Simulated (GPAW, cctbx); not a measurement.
# Ti₂AlC: does the functional change the density? PBE, LDA, RPBE and r²SCAN

Ti₂AlC, hexagonal, space group P6₃/mmc (No. 194), a = 3.068 Å and c = 13.744 Å. The same cell was run with PBE, LDA, RPBE and r²SCAN in GPAW, and the bars show how far three structure factors of the conventional cell lie from those by PBE. The cell and the atoms were relaxed with PBE first. Core electrons are frozen as in free atoms, for r²SCAN as in those by PBE.

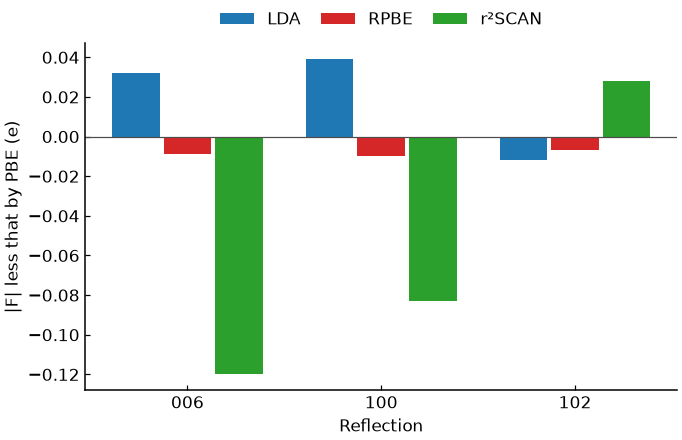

| functional | F(006) (e) | F(100) (e) | F(102) (e) |
| --- | --- | --- | --- |
| PBE | 71.765 | 33.963 | 0.929 |
| LDA | 71.797 | 34.002 | 0.917 |
| RPBE | 71.756 | 33.953 | 0.922 |
| r²SCAN | 71.645 | 33.880 | 0.957 |

The largest difference is −0.120 e, by r²SCAN on 006. For comparison, bonding itself changes |F| of 006 by −1.133 e with PBE, so the choice of functional is a small correction to it.

Unless a measurement is named, the values are calculated.

Run times and hardware (Ti2AlC), on shared hosts:

| program | run | level | atoms | k-mesh | cutoff | hardware | runs | wall time |
| --- | --- | --- | --- | --- | --- | --- | --- | --- |
| GPAW | SCF and density | PBE | 8 | 9×9×2 | 550 eV | 4 MPI ranks of Intel Xeon Platinum 8259CL at 2.50GHz (Skylake/Cascade Lake) | 1 | 63 s |
| cctbx | structure factors | – | – | – | – | 1 thread of Intel Xeon Platinum 8259CL at 2.50GHz (Skylake/Cascade Lake) | 4 | 0.39 to 0.59 s each |
| GPAW | SCF and density | LDA | 8 | 9×9×2 | 550 eV | 4 MPI ranks of Intel Xeon Platinum 8259CL at 2.50GHz (Skylake/Cascade Lake) | 1 | 45 s |
| GPAW | SCF and density | RPBE | 8 | 9×9×2 | 550 eV | 4 MPI ranks of Intel Xeon Platinum 8259CL at 2.50GHz (Skylake/Cascade Lake) | 1 | 56 s |
| GPAW | SCF and density | r2SCAN | 8 | 9×9×2 | 550 eV | 4 MPI ranks of Intel Xeon Platinum 8259CL at 2.50GHz (Skylake/Cascade Lake) | 1 | 2.1 min |

Each time is that of one step. Some steps read the files of earlier runs, which need not all be listed here.
